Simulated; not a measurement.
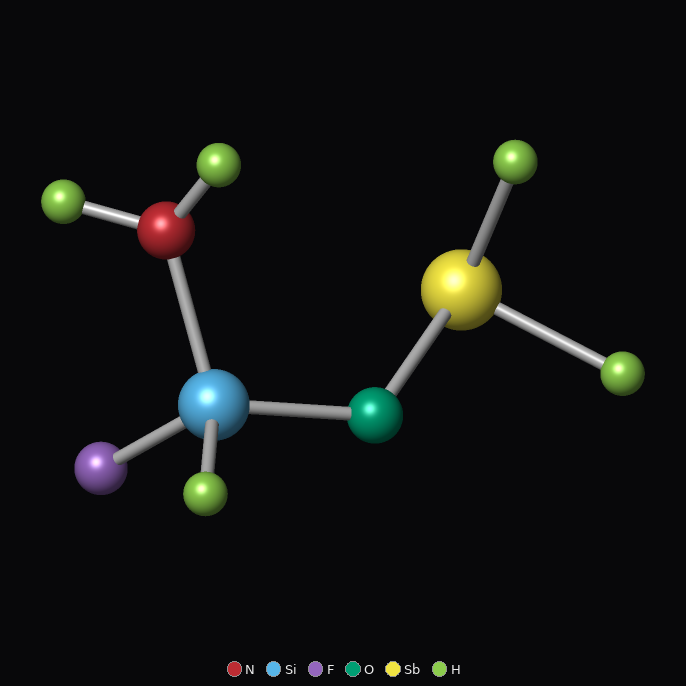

Harmonic vibrations computed with RKS PBE0-D4/def2-TZVP, core potentials on Sb at a stationary point of the same level.

### Minimum or transition state?

A minimum: no imaginary frequency, and the lowest mode lies at 52 cm⁻¹.

### List the wavenumbers.

24 modes: 52, 71, 93, 208, 288, 341, 404, 419, 501, 663, 676, 761, 821, 838, 844, 894, 935, 1022, 1580, 1930, 1952, 2267, 3607, 3701 cm⁻¹.

Run time: the PBE0-D4/def2-TZVP vibrational analysis behind this (10 atoms in its input) took 3.2 min of wall time on 4 threads of Arm Neoverse V1. The host was shared with other jobs. The program was a development build.
